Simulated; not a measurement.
**Run report: WH6Cl2O, nudged elastic band (part 1 of 2)**

System: WH6Cl2O.
Method: RKS PBE0-D4/def2-SVP.

The run did not end well. It belongs to a series of runs on one base structure; here: band between the two ends.

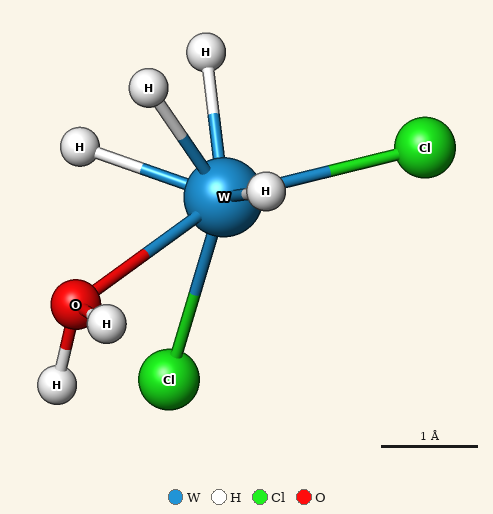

Fig. 1: The structure as given in the input (ball-and-stick view, seen at a tilt). Sticks mark near contacts. Bond lengths as drawn: Cl–W 2.28 to 2.34 Å, H–O 0.97 Å, H–W 1.65 to 1.69 Å and O–W 2.31 Å.

**Input file**
```yaml
crystal:
  periodic: [false, false, false]
  atoms:
    - { symbol: W, position_ang: [-0.26951, -0.324278, 0.127086] }
    - { symbol: H, position_ang: [0.143225, 0.002906, 1.733559] }
    - { symbol: H, position_ang: [1.051534, -0.274095, -0.864128] }
    - { symbol: H, position_ang: [0.82946, 0.913892, 0.37375] }
    - { symbol: Cl, position_ang: [-2.424879, -0.5757, -0.761525] }
    - { symbol: Cl, position_ang: [0.537207, -2.455736, 0.227939] }
    - { symbol: H, position_ang: [-0.141332, 0.85479, -1.040071] }
    - { symbol: O, position_ang: [-1.448446, 1.500455, 0.916923] }
    - { symbol: H, position_ang: [-2.371546, 1.385707, 0.639343] }
    - { symbol: H, position_ang: [-1.435614, 1.580758, 1.878924] }
basis:
  gaussian: { orbitals: def2-SVP }
hamiltonian:
  xc: pbe0
  dispersion: d4
neb:
  order_check: false
  images: 7
  f_tol: 0.05
  max_iterations: 60
  final_atoms:
    - { symbol: W, position_ang: [-0.53681264, 0.05911755, -0.09143449] }
    - { symbol: H, position_ang: [-1.30933257, -0.43614061, 2.19570997] }
    - { symbol: H, position_ang: [0.7644661, 0.74940052, 0.75776092] }
    - { symbol: H, position_ang: [0.83247267, 0.83966798, -0.70202688] }
    - { symbol: Cl, position_ang: [-2.50001302, -1.26531071, -0.27670687] }
    - { symbol: Cl, position_ang: [0.84892764, -1.73857224, 0.07551201] }
    - { symbol: H, position_ang: [-0.46543618, 0.19391711, -1.75004859] }
    - { symbol: O, position_ang: [-1.30759059, 1.69431109, 0.17488213] }
    - { symbol: H, position_ang: [-1.21526542, 2.60026755, 0.48865986] }
    - { symbol: H, position_ang: [-0.64131699, -0.08795925, 2.35949193] }
  initial_path:
    images:
      - { positions_ang: [[-0.26951, -0.324278, 0.127086], [0.143225, 0.002906, 1.733559], [1.051534, -0.274095, -0.864128], [0.82946, 0.913892, 0.37375], [-2.424879, -0.5757, -0.761525], [0.537207, -2.455736, 0.227939], [-0.141332, 0.85479, -1.040071], [-1.448446, 1.500455, 0.916923], [-2.371546, 1.385707, 0.639343], [-1.435614, 1.580758, 1.878924]] }
      - { positions_ang: [[-0.20421494, -0.24408837, 0.09254074], [0.11001299, -0.0105836, 1.8147379], [1.21646262, -0.21505243, -0.6549535], [0.62870502, 1.11433969, 0.28733258], [-2.41809519, -0.42070306, -0.56824301], [0.38874433, -2.43990474, 0.15457162], [-0.11196738, 0.65008662, -1.21269606], [-1.47885741, 1.47900475, 0.87322056], [-2.39139666, 1.34372754, 0.55176102], [-1.26929436, 1.35187259, 1.89352816]] }
      - { positions_ang: [[-0.13891989, -0.16389874, 0.05799548], [0.07680097, -0.0240732, 1.8959168], [1.38139125, -0.15600985, -0.44577899], [0.42795003, 1.31478738, 0.20091515], [-2.41131139, -0.26570611, -0.37496103], [0.24028166, -2.42407348, 0.08120423], [-0.08260276, 0.44538323, -1.38532113], [-1.50926883, 1.4575545, 0.82951813], [-2.41124732, 1.30174808, 0.46417904], [-1.10297472, 1.12298719, 1.90813231]] }
      - { positions_ang: [[-0.07362483, -0.08370911, 0.02345022], [0.04358896, -0.03756279, 1.9770957], [1.54631987, -0.09696728, -0.23660449], [0.22719505, 1.51523507, 0.11449773], [-2.40452758, -0.11070917, -0.18167904], [0.09181899, -2.40824223, 0.00783685], [-0.05323814, 0.24067985, -1.55794619], [-1.53968024, 1.43610425, 0.78581569], [-2.43109797, 1.25976862, 0.37659705], [-0.93665509, 0.89410178, 1.92273647]] }
      - { positions_ang: [[-0.00832978, -0.00351948, -0.01109503], [0.01037694, -0.05105239, 2.0582746], [1.7112485, -0.0379247, -0.02742998], [0.02644006, 1.71568276, 0.0280803], [-2.39774378, 0.04428778, 0.01160295], [-0.05664369, -2.39241097, -0.06553053], [-0.02387352, 0.03597646, -1.73057125], [-1.57009166, 1.414654, 0.74211325], [-2.45094863, 1.21778916, 0.28901507], [-0.77033545, 0.66521638, 1.93734063]] }
      - { positions_ang: [[-0.14045049, 0.01213978, -0.0311799], [-0.31955044, -0.14732444, 2.09263344], [1.4745529, 0.1589066, 0.16886774], [0.22794822, 1.49667907, -0.15444649], [-2.42331109, -0.28311184, -0.06047451], [0.16974915, -2.22895129, -0.0302699], [-0.13426419, 0.07546163, -1.73544058], [-1.50446639, 1.48456827, 0.60030547], [-2.14202783, 1.56340876, 0.33892627], [-0.73808083, 0.47692247, 2.04287845]] }
      - { positions_ang: [[-0.27257121, 0.02779903, -0.05126476], [-0.64947782, -0.2435965, 2.12699229], [1.2378573, 0.35573791, 0.36516547], [0.42945637, 1.27767537, -0.33697329], [-2.4488784, -0.61051146, -0.13255196], [0.39614198, -2.06549161, 0.00499074], [-0.24465485, 0.11494679, -1.74030992], [-1.43884113, 1.55448255, 0.45849769], [-1.83310703, 1.90902836, 0.38883746], [-0.70582622, 0.28862856, 2.14841628]] }
      - { positions_ang: [[-0.40469192, 0.04345829, -0.07134963], [-0.97940519, -0.33986855, 2.16135113], [1.0011617, 0.55256921, 0.5614632], [0.63096452, 1.05867168, -0.51950008], [-2.47444571, -0.93791109, -0.20462941], [0.62253481, -1.90203192, 0.04025137], [-0.35504552, 0.15443195, -1.74517925], [-1.37321586, 1.62439682, 0.31668991], [-1.52418623, 2.25464795, 0.43874866], [-0.67357161, 0.10033466, 2.2539541]] }
      - { positions_ang: [[-0.53681264, 0.05911755, -0.09143449], [-1.30933257, -0.43614061, 2.19570997], [0.7644661, 0.74940052, 0.75776092], [0.83247267, 0.83966798, -0.70202688], [-2.50001302, -1.26531071, -0.27670687], [0.84892764, -1.73857224, 0.07551201], [-0.46543618, 0.19391711, -1.75004859], [-1.30759059, 1.69431109, 0.17488213], [-1.21526542, 2.60026755, 0.48865986], [-0.64131699, -0.08795925, 2.35949193]] }
```

Hardware: 2 threads of AMD EPYC (Zen 3), 24 GiB of memory available, shared host.

Command:
```bash
dft run input.yaml --threads 2 --pin off --max-ram 3072MiB --backend cpu --events-out ev --progress --plain --runs-dir out
```

**Output**
```
Engine: dft, x86_64-unknown-linux-gnu
Functional definition: PBE0
  parameter a = 0.25
  parameter kappa = 0.804
  parameter beta = 0.06672455060314922
  exchange = (1 - a)*pbe_x(kappa = kappa, mu = beta*pi^2/3) + a*exact_x
  correlation = pbe_c(beta = beta)
1166 factors; integrals over basis functions are off by at most 4.6e-4 eV
mean field evaluation 1: about -28993.5163 eV, gradient 4.2e1 eV
mean field evaluation 2: about -28989.5299 eV, gradient 6.3e1 eV
mean field evaluation 4: about -28996.8115 eV, gradient 6.0e0 eV
mean field evaluation 8: about -28996.9590 eV, gradient 1.1e-1 eV
mean field evaluation 16: about -28996.9590 eV, gradient 3.9e-5 eV
mean field -28996.95898824 eV, -1065.6185879732 hartree, gradient 3.9e-5 eV, S^2 0.000000; 0 other end points of the search recorded, 0 dependent functions left out
the calculation of the forces begins
reference -28996.95903472 eV, -1065.6185896811 hartree; 31, 31 occupied and 81, 81 virtual orbitals, 1166 factors
1168 factors; integrals over basis functions are off by at most 1.8e-3 eV
mean field evaluation 32: about -28996.8361 eV, gradient 1.1e-3 eV
mean field -28996.83614919 eV, -1065.6140737211 hartree, gradient 7.0e-5 eV, S^2 0.000000; 0 other end points of the search recorded, 0 dependent functions left out
[... from here on the field's lines of each further geometry are left out, up to the last ...]
NEB iter   1: max|band force component| = 1.028e2 eV/Å  barrier→ = 21.4442 eV  barrier← = 21.3292 eV  Δτ_max = 0.2000 Å  (367 SCF iters)
NEB iter   2: max|band force component| = 1.590e1 eV/Å  barrier→ = 9.4208 eV  barrier← = 9.3057 eV  Δτ_max = 0.2000 Å  (323 SCF iters)
NEB iter   3: max|band force component| = 1.232e1 eV/Å  barrier→ = 7.6263 eV  barrier← = 7.5113 eV  Δτ_max = 0.2000 Å  (314 SCF iters)
NEB iter   4: max|band force component| = 5.770e0 eV/Å  barrier→ = 4.6914 eV  barrier← = 4.5764 eV  Δτ_max = 0.2000 Å  (293 SCF iters)
NEB iter   5: max|band force component| = 3.166e0 eV/Å  barrier→ = 2.9471 eV  barrier← = 2.8320 eV  Δτ_max = 0.2000 Å  (272 SCF iters)
NEB iter   6: max|band force component| = 2.373e0 eV/Å  barrier→ = 2.2673 eV  barrier← = 2.1523 eV  Δτ_max = 0.2000 Å  (263 SCF iters)
NEB iter   7: max|band force component| = 3.324e0 eV/Å  barrier→ = 2.0976 eV  barrier← = 1.9825 eV  Δτ_max = 0.1006 Å  (274 SCF iters)
NEB iter   8: max|band force component| = 1.527e0 eV/Å  barrier→ = 1.6832 eV  barrier← = 1.5681 eV  Δτ_max = 0.2000 Å  (256 SCF iters)
NEB iter   9: max|band force component| = 1.573e0 eV/Å  barrier→ = 1.5771 eV  barrier← = 1.4620 eV  Δτ_max = 0.0986 Å  (268 SCF iters)
NEB iter  10: max|band force component| = 9.118e-1 eV/Å  barrier→ = 1.4363 eV  barrier← = 1.3213 eV  Δτ_max = 0.1011 Å  (248 SCF iters)
NEB iter  11: max|band force component| = 6.128e-1 eV/Å  barrier→ = 1.4140 eV  barrier← = 1.2989 eV  Δτ_max = 0.1006 Å  (252 SCF iters)
NEB iter  12: max|band force component| = 5.153e-1 eV/Å  barrier→ = 1.4930 eV  barrier← = 1.3780 eV  Δτ_max = 0.1002 Å  (247 SCF iters)
NEB iter  13: max|band force component| = 1.337e0 eV/Å  barrier→ = 1.4157 eV  barrier← = 1.3007 eV  CI = image 2  Δτ_max = 0.1010 Å  (247 SCF iters)
NEB iter  14: max|band force component| = 7.898e-1 eV/Å  barrier→ = 1.4921 eV  barrier← = 1.3770 eV  CI = image 2  Δτ_max = 0.2000 Å  (253 SCF iters)
NEB iter  15: max|band force component| = 9.387e-1 eV/Å  barrier→ = 1.5591 eV  barrier← = 1.4441 eV  CI = image 2  Δτ_max = 0.1006 Å  (256 SCF iters)
NEB iter  16: max|band force component| = 8.914e-1 eV/Å  barrier→ = 1.4878 eV  barrier← = 1.3727 eV  CI = image 2  Δτ_max = 0.1015 Å  (245 SCF iters)
NEB iter  17: max|band force component| = 7.760e-1 eV/Å  barrier→ = 1.3960 eV  barrier← = 1.2810 eV  CI = image 2  Δτ_max = 0.1005 Å  (244 SCF iters)
NEB iter  18: max|band force component| = 7.411e-1 eV/Å  barrier→ = 1.3075 eV  barrier← = 1.1924 eV  CI = image 2  Δτ_max = 0.2000 Å  (241 SCF iters)
NEB iter  19: max|band force component| = 5.927e-1 eV/Å  barrier→ = 1.1539 eV  barrier← = 1.0389 eV  CI = image 2  Δτ_max = 0.2000 Å  (249 SCF iters)
NEB iter  20: max|band force component| = 6.994e-1 eV/Å  barrier→ = 1.0478 eV  barrier← = 0.9328 eV  CI = image 2  Δτ_max = 0.1010 Å  (252 SCF iters)
NEB iter  21: max|band force component| = 5.032e-1 eV/Å  barrier→ = 1.0232 eV  barrier← = 0.9081 eV  CI = image 2  Δτ_max = 0.1014 Å  (239 SCF iters)
NEB iter  22: max|band force component| = 4.742e-1 eV/Å  barrier→ = 1.0090 eV  barrier← = 0.8939 eV  CI = image 2  Δτ_max = 0.1001 Å  (239 SCF iters)
NEB iter  23: max|band force component| = 4.654e-1 eV/Å  barrier→ = 0.9960 eV  barrier← = 0.8810 eV  CI = image 2  Δτ_max = 0.1007 Å  (241 SCF iters)
NEB iter  24: max|band force component| = 2.920e-1 eV/Å  barrier→ = 0.9919 eV  barrier← = 0.8768 eV  CI = image 2  Δτ_max = 0.0998 Å  (241 SCF iters)
NEB iter  25: max|band force component| = 3.346e-1 eV/Å  barrier→ = 0.9877 eV  barrier← = 0.8726 eV  CI = image 2  Δτ_max = 0.0499 Å  (239 SCF iters)
NEB iter  26: max|band force component| = 2.381e-1 eV/Å  barrier→ = 0.9849 eV  barrier← = 0.8698 eV  CI = image 2  Δτ_max = 0.0502 Å  (242 SCF iters)
NEB iter  27: max|band force component| = 2.351e-1 eV/Å  barrier→ = 0.9842 eV  barrier← = 0.8691 eV  CI = image 2  Δτ_max = 0.0503 Å  (242 SCF iters)
NEB iter  28: max|band force component| = 2.398e-1 eV/Å  barrier→ = 0.9840 eV  barrier← = 0.8690 eV  CI = image 2  Δτ_max = 0.0505 Å  (248 SCF iters)
NEB iter  29: max|band force component| = 2.707e-1 eV/Å  barrier→ = 0.9840 eV  barrier← = 0.8689 eV  CI = image 2  Δτ_max = 0.0501 Å  (236 SCF iters)
NEB iter  30: max|band force component| = 2.666e-1 eV/Å  barrier→ = 0.9840 eV  barrier← = 0.8689 eV  CI = image 2  Δτ_max = 0.0501 Å  (231 SCF iters)
NEB iter  31: max|band force component| = 2.897e-1 eV/Å  barrier→ = 0.9840 eV  barrier← = 0.8689 eV  CI = image 2  Δτ_max = 0.1003 Å  (232 SCF iters)
NEB iter  32: max|band force component| = 3.067e-1 eV/Å  barrier→ = 0.9840 eV  barrier← = 0.8689 eV  CI = image 2  Δτ_max = 0.0999 Å  (232 SCF iters)
NEB iter  33: max|band force component| = 4.100e-1 eV/Å  barrier→ = 0.9840 eV  barrier← = 0.8689 eV  CI = image 2  Δτ_max = 0.1006 Å  (232 SCF iters)
NEB iter  34: max|band force component| = 4.304e-1 eV/Å  barrier→ = 0.9840 eV  barrier← = 0.8689 eV  CI = image 2  Δτ_max = 0.1002 Å  (229 SCF iters)
NEB iter  35: max|band force component| = 4.545e-1 eV/Å  barrier→ = 0.9840 eV  barrier← = 0.8689 eV  CI = image 2  Δτ_max = 0.1003 Å  (225 SCF iters)
NEB iter  36: max|band force component| = 4.630e-1 eV/Å  barrier→ = 0.9840 eV  barrier← = 0.8689 eV  CI = image 2  Δτ_max = 0.2000 Å  (223 SCF iters)
NEB iter  37: max|band force component| = 9.605e-1 eV/Å  barrier→ = 0.9840 eV  barrier← = 0.8689 eV  CI = image 2  Δτ_max = 0.1011 Å  (233 SCF iters)
NEB iter  38: max|band force component| = 5.474e-1 eV/Å  barrier→ = 0.9840 eV  barrier← = 0.8689 eV  CI = image 2  Δτ_max = 0.1998 Å  (226 SCF iters)
NEB iter  39: max|band force component| = 5.604e-1 eV/Å  barrier→ = 0.9840 eV  barrier← = 0.8689 eV  CI = image 2  Δτ_max = 0.2000 Å  (225 SCF iters)
NEB iter  40: max|band force component| = 5.423e-1 eV/Å  barrier→ = 0.9840 eV  barrier← = 0.8689 eV  CI = image 2  Δτ_max = 0.2000 Å  (224 SCF iters)
NEB iter  41: max|band force component| = 5.114e-1 eV/Å  barrier→ = 0.9840 eV  barrier← = 0.8689 eV  CI = image 2  Δτ_max = 0.2000 Å  (225 SCF iters)
NEB iter  42: max|band force component| = 6.245e-1 eV/Å  barrier→ = 0.9840 eV  barrier← = 0.8689 eV  CI = image 2  Δτ_max = 0.1007 Å  (227 SCF iters)
NEB iter  43: max|band force component| = 6.492e-1 eV/Å  barrier→ = 0.9840 eV  barrier← = 0.8689 eV  CI = image 2  Δτ_max = 0.1004 Å  (227 SCF iters)
NEB iter  44: max|band force component| = 5.970e-1 eV/Å  barrier→ = 0.9840 eV  barrier← = 0.8689 eV  CI = image 2  Δτ_max = 0.1006 Å  (226 SCF iters)
NEB iter  45: max|band force component| = 5.673e-1 eV/Å  barrier→ = 0.9840 eV  barrier← = 0.8689 eV  CI = image 2  Δτ_max = 0.1006 Å  (226 SCF iters)
NEB iter  46: max|band force component| = 5.780e-1 eV/Å  barrier→ = 0.9840 eV  barrier← = 0.8689 eV  CI = image 2  Δτ_max = 0.1003 Å  (230 SCF iters)
NEB iter  47: max|band force component| = 7.066e-1 eV/Å  barrier→ = 1.0035 eV  barrier← = 0.8884 eV  CI = image 2  Δτ_max = 0.1012 Å  (240 SCF iters)
NEB iter  48: max|band force component| = 7.116e-1 eV/Å  barrier→ = 0.9718 eV  barrier← = 0.8567 eV  CI = image 2  Δτ_max = 0.1001 Å  (242 SCF iters)
NEB iter  49: max|band force component| = 5.377e-1 eV/Å  barrier→ = 0.9517 eV  barrier← = 0.8367 eV  CI = image 2  Δτ_max = 0.2000 Å  (241 SCF iters)
NEB iter  50: max|band force component| = 8.074e-1 eV/Å  barrier→ = 0.9409 eV  barrier← = 0.8258 eV  CI = image 2  Δτ_max = 0.1007 Å  (246 SCF iters)
NEB iter  51: max|band force component| = 8.879e-1 eV/Å  barrier→ = 0.9404 eV  barrier← = 0.8253 eV  CI = image 2  Δτ_max = 0.2000 Å  (241 SCF iters)
NEB iter  52: max|band force component| = 4.637e0 eV/Å  barrier→ = 0.8633 eV  barrier← = 0.7482 eV  CI = image 3  Δτ_max = 0.1978 Å  (242 SCF iters)
NEB iter  53: max|band force component| = 4.324e0 eV/Å  barrier→ = 1.0138 eV  barrier← = 0.8987 eV  CI = image 3  Δτ_max = 0.2000 Å  (246 SCF iters)
NEB iter  54: max|band force component| = 1.457e0 eV/Å  barrier→ = 1.2377 eV  barrier← = 1.1226 eV  CI = image 2  Δτ_max = 0.2000 Å  (249 SCF iters)
NEB iter  55: max|band force component| = 1.417e0 eV/Å  barrier→ = 1.1223 eV  barrier← = 1.0072 eV  CI = image 2  Δτ_max = 0.2000 Å  (252 SCF iters)
NEB iter  56: max|band force component| = 1.631e0 eV/Å  barrier→ = 1.2692 eV  barrier← = 1.1541 eV  CI = image 2  Δτ_max = 0.2000 Å  (254 SCF iters)
NEB iter  57: max|band force component| = 3.969e0 eV/Å  barrier→ = 1.1632 eV  barrier← = 1.0482 eV  CI = image 2  Δτ_max = 0.1031 Å  (249 SCF iters)
NEB iter  58: max|band force component| = 7.907e-1 eV/Å  barrier→ = 1.1577 eV  barrier← = 1.0427 eV  CI = image 2  Δτ_max = 0.2000 Å  (241 SCF iters)
NEB iter  59: max|band force component| = 6.990e-1 eV/Å  barrier→ = 1.3313 eV  barrier← = 1.2162 eV  CI = image 2  Δτ_max = 0.1007 Å  (251 SCF iters)
the calculation of the forces begins
reference -28996.80150410 eV, -1065.6128005376 hartree; 31, 31 occupied and 81, 81 virtual orbitals, 1164 factors
these checks for a lower state are left out or cut short: starts, cluster_reference, orbital_swaps, neighbouring_geometries, increment
1164 factors; integrals over basis functions are off by at most 1.3e-3 eV
mean field -28996.79349262 eV, -1065.6125061212 hartree, gradient 1.6e-5 eV, S^2 0.000000; 0 other end points of the search recorded, 0 dependent functions left out
the calculation of the forces begins
reference -28996.79354202 eV, -1065.6125079368 hartree; 31, 31 occupied and 81, 81 virtual orbitals, 1164 factors
NEB iter  60: max|band force component| = 1.004e0 eV/Å  barrier→ = 1.2447 eV  barrier← = 1.1296 eV  CI = image 2  Δτ_max = 0.2000 Å  (239 SCF iters)
```

Cost: the PBE0-D4/def2-SVP path search behind this (10 atoms in its input) lasted 22 min of wall time on 2 threads of AMD EPYC 7B13 (Zen 3). The machine was shared with other jobs. The program was a development build.
